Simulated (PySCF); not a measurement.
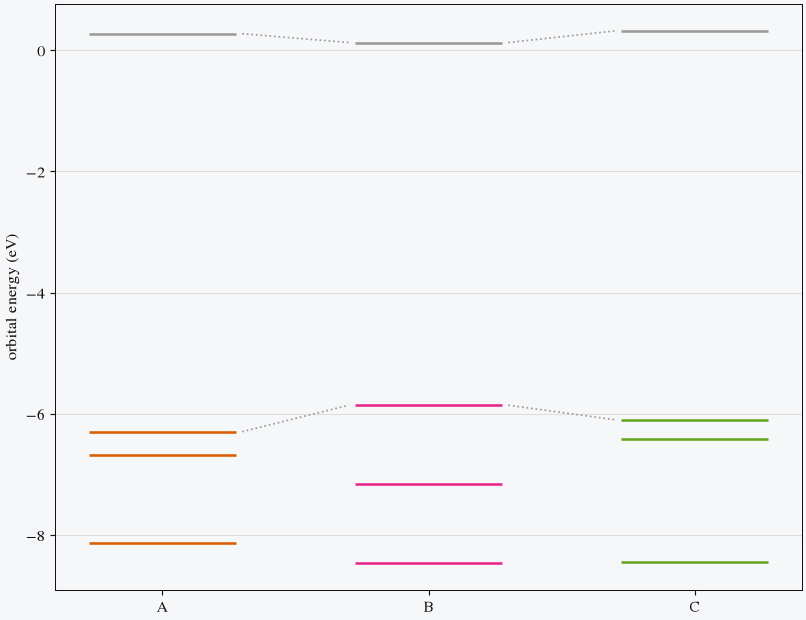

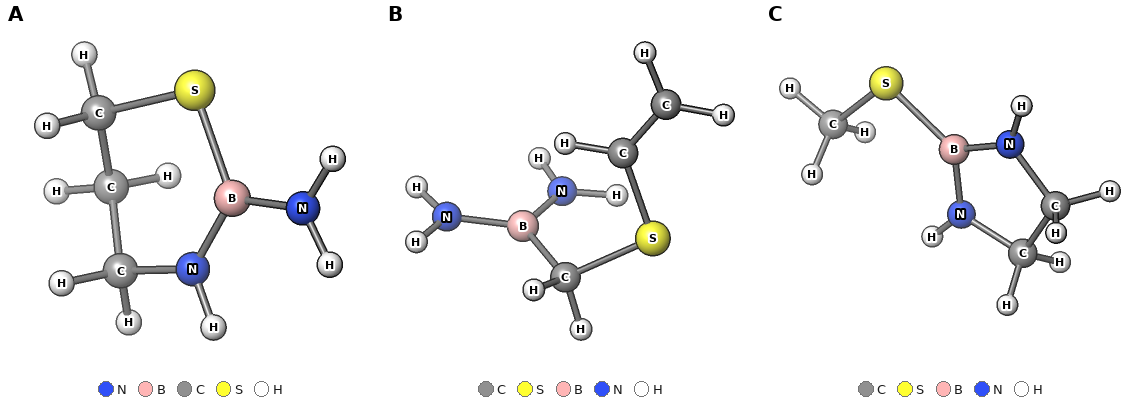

Related molecules: A is C₃H₉BN₂S, SMILES NB1NCCCS1; B is C₃H₉BN₂S, SMILES C=CSCB(N)N; C is C₃H₉BN₂S, SMILES CSB1NCCN1. Frontier orbital energies, PBE0/def2-SVPD with PySCF 2.14.0, at a GFN2-xTB geometry (no frequency check); drawn are at most three filled levels and, in grey, the LUMO with any level within 0.03 eV of it; dotted lines join the HOMOs and the LUMOs.

> What does the change do to the frontier levels?

From A to B the HOMO rises by 0.44 eV and the LUMO falls by 0.15 eV, so the separation goes from 6.57 to 5.98 eV. From A to C the HOMO rises by 0.20 eV and the LUMO hardly moves, so the separation goes from 6.57 to 6.42 eV.

Caveats, for all or some of the runs: empty levels above zero depend strongly on the basis; one conformer of a flexible molecule; the tight-binding geometry is rougher than a DFT one and adds to the error.

Cost: 3 timed runs behind this (TDDFT PBE0/def2-SVPD; inputs of 16 atoms) needed 66 to 80 s of wall time each, on one thread of Arm Neoverse N1. The hosts were shared, so the times are rough.
